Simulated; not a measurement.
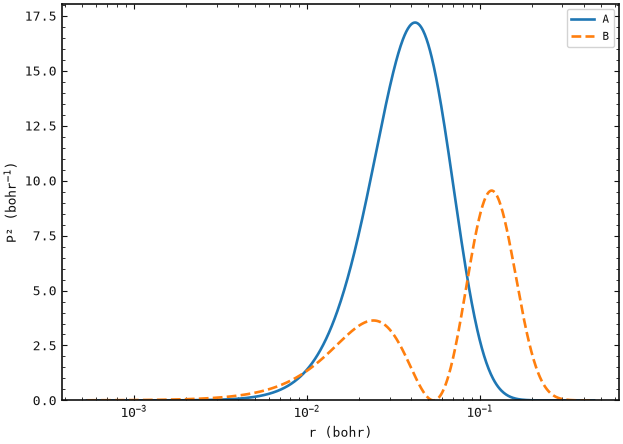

System: the plutonium ion Pu⁸⁰⁺, configuration [Ne] 3s2 3p2 (open shells shared over both j by 2j + 1). Theory: Dirac Kohn-Sham, LDA (Slater exchange, Perdew-Wang correlation), spin-unpolarised, spherical densities, finite nucleus (computed with the in-house radial solver).

```
Z 94
configuration [Ne] 3s2 3p2 4s0 3d0
relativity Dirac
functional lda,pw
spin unpolarised
j_filling average
nucleus finite rms 5.8948 fm
c 137.035999084
```

The plot shows the radial probability densities P² (large components) of 3p1/2 and 2p3/2.

Q: Which curve belongs to which orbital?

Answer: A is 2p3/2; B is 3p1/2. 2p3/2: outer maximum at 0.0421 bohr, ⟨r⟩ = 0.0538 bohr, 0 nodes, eigenvalue −25.38 keV; 3p1/2: outer maximum at 0.117 bohr, ⟨r⟩ = 0.124 bohr, 1 node, eigenvalue −12.03 keV.

Time and hardware: the run behind this needed 0.08 s of wall time on one thread (processor not recorded).
